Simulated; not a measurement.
# The Nb2NOS MXene monolayer between two gates

How does the Nb2NOS MXene monolayer take up charge from its gate?

Program: an electronic-structure code. Level of theory: plane-wave DFT, PBE-D3(BJ), built-in PAW. Results are calculated unless marked as measured.

## 1. Set-up

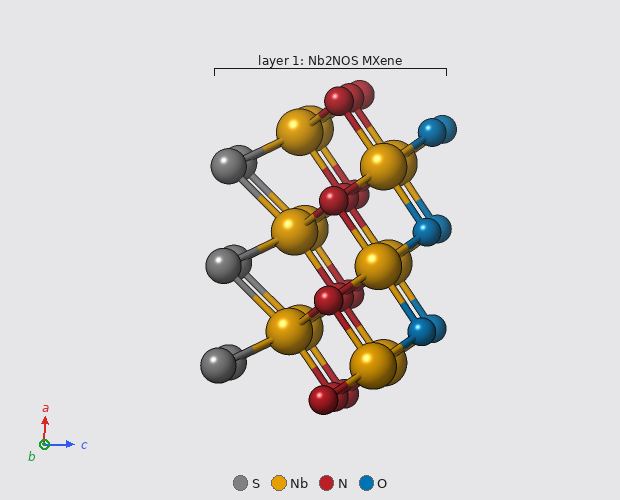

The cell as given, from the side, with the c axis across the page (sulfur grey, niobium orange, nitrogen red, oxygen blue). 3×2×1 cells are drawn. Some periodic images of atoms are drawn too.

The cell holds 5 atoms: 1 S, 2 Nb, 1 N and 1 O. Cell: a = 3.079 Å, b = 3.079 Å, c = 41.809 Å, α = 90.0°, β = 90.0°, γ = 120.0°. Vacuum lies along c.

## 2. Relaxation

The starting cell is a guess, so the in-plane lattice and the atoms are relaxed first, with the slab cut off from its images along the normal.

Input file input.yaml:

```yaml
crystal:
  lattice:
    - [3.079076, 0.0, 0.0]
    - [-1.539538, 2.6665580362, 0.0]
    - [0.0, 0.0, 41.8085715111]
  atoms:
    - { symbol: S, position: [0.3333333333, 0.6666666667, 0.4353174323] }
    - { symbol: Nb, position: [0.6666666667, 0.3333333333, 0.4782406484], spin: 1.0 }
    - { symbol: "N", position: [0.0, 0.0, 0.5072997937] }
    - { symbol: Nb, position: [0.3333333333, 0.6666666667, 0.5363589391], spin: 1.0 }
    - { symbol: O, position: [0.6666666667, 0.3333333333, 0.5646825677] }
  periodic: [true, true, false]
magnetization:
  spin_polarized: true
kpoints:
  mp_grid: { grid: [12, 12, 1] }
hamiltonian:
  xc: pbe
  dispersion: d3bj
scf:
  occupations: { method: fermi_dirac, width: 0.05 }
  convergence: { dr2_threshold: 1.0e-09 }
relax:
  f_tol: 0.004
  max_steps: 90
  cell: {}
output:
  write_potential: true
  write_density: true
  volumetric_format: npy
```

Started as:

```
> dft run input.yaml --threads 4 --pin off --max-ram 12288MiB --backend cpu --events-out ev --progress --plain --runs-dir out
```

Numbers of over 12 decimals in the logs are rounded to 6 here.

Output:

```text
Warning: relax.cell: scf.convergence.dr2_threshold = 1e-9 eV is looser than the 2.10593638262e-10 eV advised for a relaxation that steers and ends on the stress (1e-10 eV for each atom of the cell: 5, times the square of relax.cell.stress_2d_tol = 0.05 N/m over 15.4 Å (the atoms' height at the walk's start and 5 Å past either face), 3.245e-2 GPa, over a crystal's default 0.05). What an SCF threshold leaves in a stress goes as its square root, and in the free energy as the threshold itself, and one threshold admits the most on a small cell: [figures from the program's tests cut] Set scf.convergence.dr2_threshold to 2.10593638262e-10 eV or tighter. [rest of the remark cut]
Engine: dft, aarch64-unknown-linux-gnu
Pseudopotentials: kind: paw
Pseudopotential: S, paw, valence charge 6, recommended cutoff 420 eV (normal), S.paw
Pseudopotential: Nb, paw, valence charge 13, recommended cutoff 420 eV (normal), Nb.paw
Pseudopotential: N, paw, valence charge 5, recommended cutoff 420 eV (normal), N.paw
Pseudopotential: O, paw, valence charge 6, recommended cutoff 420 eV (normal), O.paw
Functional definition: PBE
  parameter kappa = 0.804
  parameter beta = 0.066725
  exchange = pbe_x(kappa = kappa, mu = beta*pi^2/3)
  correlation = pbe_c(beta = beta)
Crystal: 5 atoms, lattice volume = 343.271 Å³
Basis set: ecut = 420 eV, 6691 PW (Γ), exchange–correlation on 48×48×576 points (8 copies of the dense FFT grid, shifted against one another)
Bands: 28, of which v1, the nominal top of the filled ones, is band 22 counted from 1 (21 counted from 0)
Symmetry: 6 space group operations
Space group: P3m1 (ITA 156), of the structure as read, at distance tolerance 7.0e-5 Å
Magnetic group: BNS 156.49 (UNI 1279), of the structure as read, at distance tolerance 7.0e-5 Å
k-points: 19 of 144 (time reversal used)
Non-local potential: S, projectors of the file, l = 0: 2, l = 1: 2, l = 2: 2
Non-local potential: Nb, projectors of the file, l = 0: 3, l = 1: 2, l = 2: 2, l = 3: 1
Non-local potential: N, projectors of the file, l = 0: 2, l = 1: 2, l = 2: 1
Non-local potential: O, projectors of the file, l = 0: 2, l = 1: 2, l = 2: 1
PAW form: soft (Blöchl's): semilocal exchange-correlation on the pseudo side does not see the compensation charge
PAW one-centre angular grid: S, 110 points (default); XC on 64 Gauss nodes
PAW one-centre angular grid: Nb, 590 points (default); XC on 64 Gauss nodes
PAW one-centre angular grid: N, 110 points (default); XC on 64 Gauss nodes
PAW one-centre angular grid: O, 110 points (default); XC on 64 Gauss nodes
Initial density: superposition of atomic densities (neutral atoms: chi_scale 0, normalization atom)
Starting moments: Σ|m| = 2 μB on 2 of 5 sites
Initial wavefunctions: pseudopotential atomic-orbital guess
Functional: x = pbe(κ = 0.804, μ = 0.219515), c = pbe(β = 0.066725)
SCF iter   1: F=—  HF=-10968.087872 eV  |F-HF|=—  |Δ(HF+E_count)|=         —  Δρ=3.80e-2 (↑3.80e-2 ↓3.39e-2)  dr2=2.24e1  dr2_m=1.51e-1  M=0.654 μB ∫|m|=0.834 μB  β_m=0.30  ethr=3.10e-3  ⟨swp⟩=16.5  Hψ=9204  notcnv=0
Mixer restart at iter 1: flushing history
preconditioner: auto → LDOS  [metal: Δε(μ)=0.023 eV  Ē_g=10.500 eV  σ=0.050 eV  W_gap=0.11  n_scr=24 (ndim 8)  ℏωp=10.4 eV  f_vac=0.783  D(μ)=2.21/eV (n_scr^D=14)]
spin=Collinear: LDOS preconditioning applied to the charge; magnetization (m = ρ↑ − ρ↓) channel mixes plain (no charge-response kernel on spin).
SCF iter   2: F=—  HF=-10964.967448 eV  |F-HF|=—  |Δ(HF+E_count)|=    3.12e0  Δρ=2.26e-2 (↑2.26e-2 ↓1.93e-2)  dr2=7.90e0  dr2_m=9.74e-2  M=0.474 μB ∫|m|=0.682 μB  β_m=0.51  ethr=3.10e-3  ⟨swp⟩=4.8  Hψ=3149  notcnv=0  defer=25
SCF iter   3: F=—  HF=-10963.883788 eV  |F-HF|=—  |Δ(HF+E_count)|=    1.08e0  Δρ=4.83e-3 (↑4.83e-3 ↓4.78e-3)  dr2=1.60e-1  dr2_m=1.71e-2  M=0.201 μB ∫|m|=0.375 μB  β_m=0.63  ethr=3.10e-3  ⟨swp⟩=4.4  Hψ=3338  notcnv=0  defer=23
SCF iter   4: F=—  HF=-10963.968527 eV  |F-HF|=—  |Δ(HF+E_count)|=         —  Δρ=2.65e-3 (↑2.65e-3 ↓2.06e-3)  dr2=2.37e-2  dr2_m=1.26e-2  M=0.035 μB ∫|m|=0.116 μB  β_m=0.63  ethr=3.72e-4  ⟨swp⟩=3.9  Hψ=2861  notcnv=0  defer=21
SCF iter   5: F=—  HF=-10963.970940 eV  |F-HF|=—  |Δ(HF+E_count)|=   2.41e-3  Δρ=1.00e-3 (↑1.00e-3 ↓7.23e-4)  dr2=2.72e-3  dr2_m=2.15e-3  M=0.014 μB ∫|m|=0.057 μB  β_m=0.75  ethr=5.51e-5  ⟨swp⟩=3.3  Hψ=2306  notcnv=0  defer=21
SCF iter   6: F=—  HF=-10963.971681 eV  |F-HF|=—  |Δ(HF+E_count)|=   7.42e-4  Δρ=2.61e-4 (↑2.39e-4 ↓2.61e-4)  dr2=3.89e-4  dr2_m=1.49e-4  M=0.003 μB ∫|m|=0.018 μB  β_m=0.77  ethr=6.31e-6  ⟨swp⟩=3.2  Hψ=2328  notcnv=0  defer=21
SCF iter   7: F=—  HF=-10963.971739 eV  |F-HF|=—  |Δ(HF+E_count)|=   5.78e-5  Δρ=1.12e-4 (↑7.56e-5 ↓1.12e-4)  dr2=1.31e-4  dr2_m=1.79e-5  M=0.000 μB ∫|m|=0.006 μB  β_m=0.73  ethr=9.05e-7  ⟨swp⟩=3.8  Hψ=2573  notcnv=0  defer=21
SCF iter   8: F=—  HF=-10963.971733 eV  |F-HF|=—  |Δ(HF+E_count)|=   5.78e-6  Δρ=3.26e-5 (↑2.62e-5 ↓3.26e-5)  dr2=7.70e-6  dr2_m=2.22e-6  M=0.000 μB ∫|m|=0.002 μB  β_m=0.82  ethr=3.05e-7  ⟨swp⟩=3.3  Hψ=1991  notcnv=0  defer=21
SCF iter   9: F=—  HF=-10963.971724 eV  |F-HF|=—  |Δ(HF+E_count)|=   9.59e-6  Δρ=1.26e-5 (↑1.07e-5 ↓1.26e-5)  dr2=1.46e-6  dr2_m=1.26e-7  M=0.000 μB ∫|m|=0.000 μB  β_m=0.75  ethr=1.79e-8  ⟨swp⟩=3.3  Hψ=2390  notcnv=0  defer=21
SCF iter  10: F=—  HF=-10963.971724 eV  |F-HF|=—  |Δ(HF+E_count)|=   2.29e-7  Δρ=2.73e-6 (↑2.73e-6 ↓2.37e-6)  dr2=3.00e-8  dr2_m=1.26e-8  M=-0.000 μB ∫|m|=0.000 μB  β_m=0.81  ethr=3.38e-9  ⟨swp⟩=3.1  Hψ=2073  notcnv=0  defer=21
SCF iter  11: F=—  HF=-10963.971724 eV  |F-HF|=—  |Δ(HF+E_count)|=   1.15e-7  Δρ=7.09e-7 (↑5.67e-7 ↓7.09e-7)  dr2=4.41e-9  dr2_m=5.44e-10  M=-0.000 μB ∫|m|=0.000 μB  β_m=0.82  ethr=6.97e-11  ⟨swp⟩=3.8  Hψ=2788  notcnv=0  defer=21
SCF iter  12: F=—  HF=-10963.971724 eV  |F-HF|=—  |Δ(HF+E_count)|=   2.36e-8  Δρ=2.29e-7 (↑2.29e-7 ↓1.89e-7)  dr2=5.09e-10  dr2_m=8.69e-11  M=-0.000 μB ∫|m|=0.000 μB  β_m=0.79  ethr=1.03e-11  ⟨swp⟩=3.3  Hψ=2418  notcnv=0  defer=21
SCF iter  13: F=-10963.971724 eV  HF=-10963.971724 eV  |F-HF|=9.09e-11  |Δ(HF+E_count)|=  4.78e-10  Δρ=5.79e-8 (↑5.55e-8 ↓5.79e-8)  dr2=5.63e-12  dr2_m=8.30e-12  M=-0.000 μB ∫|m|=0.000 μB  ethr=1.18e-12  ⟨swp⟩=8.6  Hψ=8683  notcnv=0
[...]
relax step   7: F+E_penalty+E_count = -10964.33820831 eV  Δ(F+E_penalty+E_count) = -1.286e-2 eV  max|allowed force component| = 1.068e-3 eV/Å  Δτ_max = 0.0000 Å  P = +0.265 N/m  Ω = 366.064 Å³  fix = [c, alpha, beta]  reactions: c +0.000 N/m  stress off target by 2.65e-1 N/m on what of the cell is left free  SCF on the basis re-selected at this cell (its energy is not comparable with the rows above)  (9 SCF iters)
[...]
relax step   8: F+E_penalty+E_count = -10964.33811317 eV  Δ(F+E_penalty+E_count) = +9.514e-5 eV  max|allowed force component| = 1.650e-3 eV/Å  Δτ_max = 0.0019 Å  P = +0.011 N/m  Ω = 366.654 Å³  energy of the carried Pulay correction = -2.147e-4 eV  fix = [c, alpha, beta]  reactions: c +0.000 N/m  (10 SCF iters, accepted)
iter 1 solved again at ethr=2.29e-7 eV; its pass at ethr=3.10e-3 eV (dr2=9.84e-5 eV) is discarded
SCF iter   1: F=—  HF=-10964.338156 eV  |F-HF|=—  |Δ(HF+E_count)|=         —  Δρ=6.48e-6 (↑6.47e-6 ↓6.48e-6)  dr2=2.54e-8  dr2_m=4.70e-12  M=-0.000 μB ∫|m|=0.000 μB  β_m=0.65  ethr=2.29e-7  ⟨swp⟩=7.1  Hψ=14922  notcnv=0
eigensolver tolerance schedule: the retry pair's looser diagonalisation over-reported the residual by 3875.45 of it (diagonalisation noise at 0.40 of the residual, at the tolerance the schedule requests for it); recorded, not acted on — ethr = c·dr2/N_el stays at c = 1.0e-1
preconditioner: auto → Resta (q_TF=auto, 1.909 Å⁻¹)  ε∞=2.2  [insulator: Δε(μ)=0.163 eV  Ē_g=9.159 eV  σ=0.050 eV  W_gap=0.62  n_scr=24 (ndim 8)  ℏωp=10.1 eV  f_vac=0.799  D(μ)=1.13/eV (n_scr^D=8)  ε∞_Penn≈2.2  vacuum switching on, ρ_ref=6.1e-3 e/Å³]
spin=Collinear: Resta preconditioning applied to the charge; magnetization (m = ρ↑ − ρ↓) channel mixes plain (no charge-response kernel on spin).
SCF iter   2: F=—  HF=-10964.338305 eV  |F-HF|=—  |Δ(HF+E_count)|=   1.49e-4  Δρ=2.37e-6 (↑2.37e-6 ↓2.37e-6)  dr2=1.99e-8  dr2_m=1.36e-12  M=-0.000 μB ∫|m|=0.000 μB  β_m=0.49  ethr=5.90e-11  ⟨swp⟩=5.8  Hψ=4352  notcnv=0
SCF iter   3: F=—  HF=-10964.338325 eV  |F-HF|=—  |Δ(HF+E_count)|=   1.99e-5  Δρ=1.62e-6 (↑1.62e-6 ↓1.62e-6)  dr2=1.58e-8  dr2_m=7.67e-13  M=-0.000 μB ∫|m|=0.000 μB  β_m=0.46  ethr=4.64e-11  ⟨swp⟩=3.6  Hψ=1998  notcnv=0
SCF iter   4: F=—  HF=-10964.338346 eV  |F-HF|=—  |Δ(HF+E_count)|=   2.10e-5  Δρ=7.47e-7 (↑7.44e-7 ↓7.47e-7)  dr2=1.54e-8  dr2_m=2.87e-13  M=-0.000 μB ∫|m|=0.000 μB  β_m=0.37  ethr=3.67e-11  ⟨swp⟩=2.8  Hψ=1597  notcnv=0
SCF iter   5: F=—  HF=-10964.338351 eV  |F-HF|=—  |Δ(HF+E_count)|=   5.12e-6  Δρ=3.77e-7 (↑3.75e-7 ↓3.77e-7)  dr2=2.07e-9  dr2_m=1.22e-13  M=-0.000 μB ∫|m|=0.000 μB  β_m=0.37  ethr=3.58e-11  ⟨swp⟩=1.8  Hψ=1261  notcnv=0
SCF iter   6: F=-10964.338355 eV  HF=-10964.338354 eV  |F-HF|=5.65e-7  |Δ(HF+E_count)|=   3.18e-6  Δρ=1.26e-7 (↑1.24e-7 ↓1.26e-7)  dr2=4.13e-10  dr2_m=6.39e-14  M=-0.000 μB ∫|m|=0.000 μB  ethr=2.33e-12  ⟨swp⟩=13.6  Hψ=9592  notcnv=0
the starting moments were not kept: the SCF closed with an absolute magnetisation of 3.8e-7 μB, where they sum to 2 μB in size (2 sites). That is at most 0.1 of that sum. Measured as dr2_m measures the in/out step, that magnetisation stands 1.8e-14 eV from none, at or under the dr2_threshold of 1.0e-9 eV: it is no larger than a step whose dr2_m would equal this threshold.
SCF 9 converged in 6 iterations: F = -10964.338355 eV  dr2 = 4.13e-10
relax step   9: F+E_penalty+E_count = -10964.33835472 eV  Δ(F+E_penalty+E_count) = -2.416e-4 eV  max|allowed force component| = 1.648e-3 eV/Å  Δτ_max = 0.0000 Å  P = +0.013 N/m  Ω = 366.654 Å³  fix = [c, alpha, beta]  reactions: c +0.000 N/m  stress off target by 1.28e-2 N/m on what of the cell is left free  SCF on the basis re-selected at this cell (its energy is not comparable with the rows above)  (6 SCF iters)
basis re-selected at this cell: Δ(F+E_penalty+E_count) = -2.416e-4 eV, ΔP = +0.002 N/m vs the last step (what re-selecting the basis moved, of the pressure what is left beyond the Pulay correction that the steps carried, after the strain that the cell walked since its last selection, with what the two solves' SCF thresholds leave and, on support functions, any second-order correction that the steps lacked; it is no m [...]
WARN: The output density's exchange-correlation potential varies sharply where the density is thin. Do not read a vacuum level from v_tot or v_xc, or from such a field of the output density. On a cell that repeats whose density bears no net charge and no dipole along the vacuum's axis use v_es (v_loc + v_h of the components); under efield.dipole_correction with no amplitude use v_es + v_field, which holds any externa [...]
SCF converged after 6 iterations
Magnetization: -0.0000 μB (21.5000 up, 21.5000 down)
Absolute magnetization: 0.0000 μB (∫|ρ↑−ρ↓|, with the PAW one-centre terms)
Spin contamination: 0.0000 ħ² per cell (⟨S²⟩ above its minimum at these occupations)
Per-site moments (μB) at R_I (Å): [(3.1277970336742125e-8, 1.015718), (-3.509634617783378e-8, 0.913806), (6.522948910583004e-8, 0.888680), (-5.823909957451038e-8, 0.871441), (4.2569041531005556e-8, 0.871441)]
Free energy (F): -10964.338355 eV
Harris-Foulkes:  -10964.338354 eV  (|F-HF|=5.65e-7)
Internal energy: -10964.328455 eV  (E = F + TS)
E sigma→0 (E₀):  -10964.333405 eV
Entropy (-TS):   -0.009900 eV (-1.980 meV/atom)
Fermi energy:    -5.401999 eV
--- Per-component energies (eV) ---
  E_band       = -1034.379381
  E_kinetic    = 1205.162288
  E_local      = -164301.126963  (includes V_loc(G=0)·N_el)
  E_nonlocal   = 357.468914
  E_hartree    = 81331.737452
  E_xc         = -584.380820
  E_vxc        = -687.044468  (∫ρ·V_xc dr)
  E_paw        = -7030.632484  (= ΣΔE_a)
  E_vpaw       = -272.316639  (= ΣTr[D̂ρ^β])
  E_aug_tail   = 0.002535  (compensation charges beyond the density's cutoff)
  E_ewald      = 78059.039732
  E_disp       = -1.599110  (pairwise vdW)
  E_smearing   = -0.009900  (= −TS)
  E_closure    = -0.000000  (closes the sum)
  Σ components = -10964.338355   (vs F -10964.338355, Δ=0.00e0)
--- Forces (eV/Å), atoms counted from 1 ---
  atom   1  S      0.00000000     0.00000000    -0.00164767
  atom   2  Nb     0.00000000    -0.00000000     0.00112122
  atom   3  N      0.00000000     0.00000000     0.00089974
  atom   4  Nb    -0.00000000    -0.00000000    -0.00116319
  atom   5  O      0.00000000    -0.00000000     0.00079292
  max |Σ_I F_I| component: 3.02e-6 eV/Å
--- 2D stress c σ (N/m, compression-positive) ---
        0.012838      -0.000000      -0.000000
       -0.000000       0.012838      -0.000000
       -0.000000      -0.000000       0.000000
  P = ½ c Tr σ = 0.0128 N/m
--- Band table (eV; the first three rows and the last of 38) ---
  k-point 0 ↑: bands = [... 18 lower, -6.8478, -6.8478, -6.5009, -6.5009, -6.0005, -4.3746, -4.3746, -4.1251, ... 2 higher]
  k-point 1 ↑: bands = [... 18 lower, -7.3539, -7.1708, -6.4592, -6.0690, -5.7426, -4.4790, -4.3063, -3.8599, ... 2 higher]
  k-point 2 ↑: bands = [... 18 lower, -7.7452, -7.3890, -6.8557, -5.6173, -5.2838, -4.4360, -3.9731, -3.5061, ... 2 higher]
  k-point 18 ↓: bands = [... 18 lower, -9.3552, -8.9498, -5.7999, -5.2327, -4.8424, -3.6308, -3.1821, -2.9411, ... 2 higher]
  the weakly bound empty levels are not read free of the cell's end (no_gap_told)
--- Relaxed structure (7 steps of the walk, 7 accepted, 2 SCFs on fresh bases) ---
  F+E_penalty+E_count = -10964.33835472 eV   max|allowed force component| = 1.648e-3 eV/Å   (the final SCF, on the basis selected at the relaxed cell)
  cell:  # Å, volume = 366.6539 Å³
    - [3.182220, 0, 0]
    - [-1.591110, 2.755883, 0]
    - [0, 0, 41.8085715111]
  atoms:
    - { symbol: S, position: [0.333333, 0.666667, 0.439494] }
    - { symbol: Nb, position: [0.666667, 0.333333, 0.478707] }
    - { symbol: N, position: [0, 0, 0.508311] }
    - { symbol: Nb, position: [0.333333, 0.666667, 0.535222] }
    - { symbol: O, position: [0.666667, 0.333333, 0.560165] }
```

Elapsed: 2.4 min, on 4 threads of Arm Neoverse V1, shared host; peak memory 0.9 GiB.

Relaxation path:

| step | energy less that of the first step (eV) | largest force component (eV/Å) | volume (Å³) |
| --- | --- | --- | --- |
| 1 | 0.0000 | 1.5454 | 343.27 |
| 2 | -0.3372 | 0.4633 | 363.44 |
| 3 | -0.3515 | 0.2642 | 366.09 |
| 4 | -0.3531 | 0.0798 | 366.49 |
| 5 | -0.3535 | 0.0323 | 366.25 |
| 6 | -0.3536 | 0.0008 | 366.06 |
| 7* | -0.3665 | 0.0011 | 366.06 |
| 8 | -0.3664 | 0.0016 | 366.65 |
| 9* | -0.3666 | 0.0016 | 366.65 |

Relaxation steps marked * repeat the geometry before them on a plane-wave basis chosen anew for their cell, so energy and pressure can jump there.

The run keeps the 6 symmetry operations that it works with, so distortions that break them were not tested.

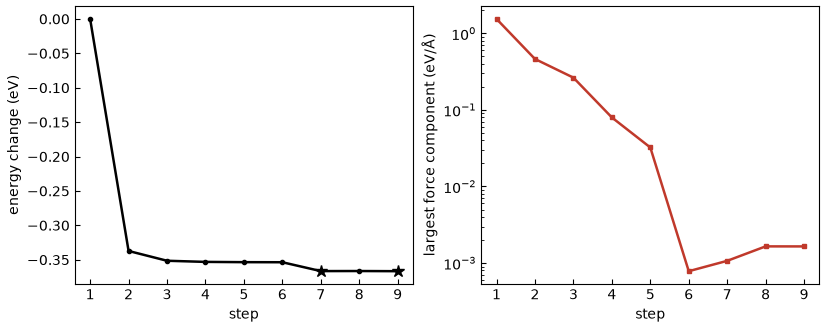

Energy and largest force along the relaxation. Stars mark steps on a basis chosen anew.

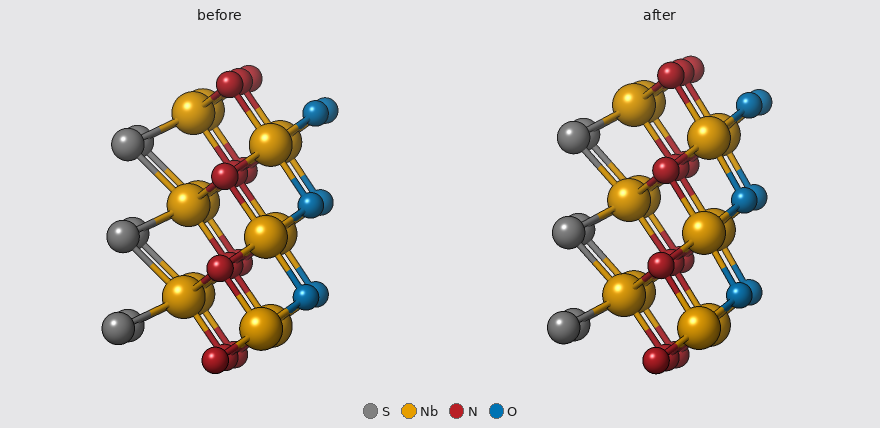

The structure before and after the relaxation, drawn at the same scale.

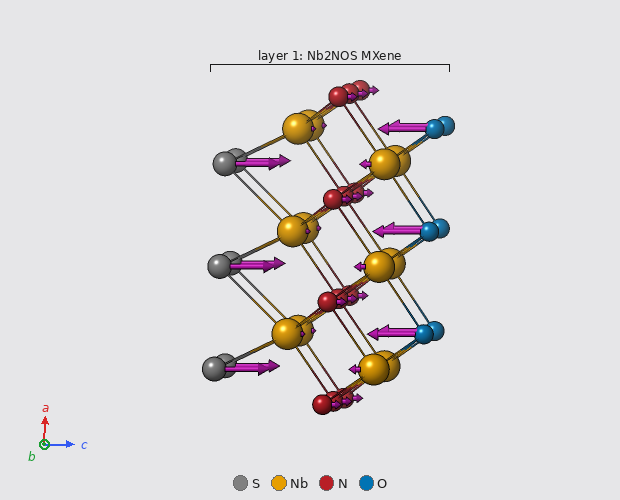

Displacements in the relaxation, exaggerated, measured against the changing cell; the longest in the cell stands for 0.19 Å. 3×2×1 cells are drawn. Some periodic images of atoms are drawn too.

| cell as run | before | after | change |
| --- | --- | --- | --- |
| a (Å) | 3.079 | 3.182 | +3.3 % |
| b (Å) | 3.079 | 3.182 | +3.3 % |

The atoms that moved most (Å, along periodic axes as changes of fractional coordinates times the final cell, across vacuum about the mean position):

| atom | dx | dy | dz | length |
| --- | --- | --- | --- | --- |
| O5 | 0.000 | 0.000 | -0.189 | 0.189 |
| S1 | 0.000 | 0.000 | 0.175 | 0.175 |
| Nb4 | 0.000 | 0.000 | -0.048 | 0.048 |
| N3 | 0.000 | 0.000 | 0.042 | 0.042 |
| Nb2 | 0.000 | 0.000 | 0.019 | 0.019 |

The relaxed structure:

```xyz
5
Lattice="3.1822 0.0000 0.0000 -1.5911 2.7559 0.0000 0.0000 0.0000 41.8086" Properties=species:S:1:pos:R:3
S     0.0000    1.8373   18.3746
Nb    1.5911    0.9186   20.0140
N     0.0000    0.0000   21.2518
Nb    0.0000    1.8373   22.3769
O     1.5911    0.9186   23.4197
```

This step gave:

- energy at zero smearing: -10964.3334 eV

The lattice constant a goes from 3.079 to 3.182 Å.

(Continued in part 2 of 3.)

[Logs are printed without paths, hosts, clocks, repeated set-up lines and the standing remarks that a program may print on its own settings, such as how far it seeks lower states.]

[Hosts, paths, dates, database ids (printed as entryN), source tags and the programs' standing remarks are cut or masked in the printed files.]

[Maps of the electrostatic potential energy from the program leave out the sawtooth potential of an applied field or a dipole correction, so their vacuum need not be flat; planar profiles and work functions include it.]
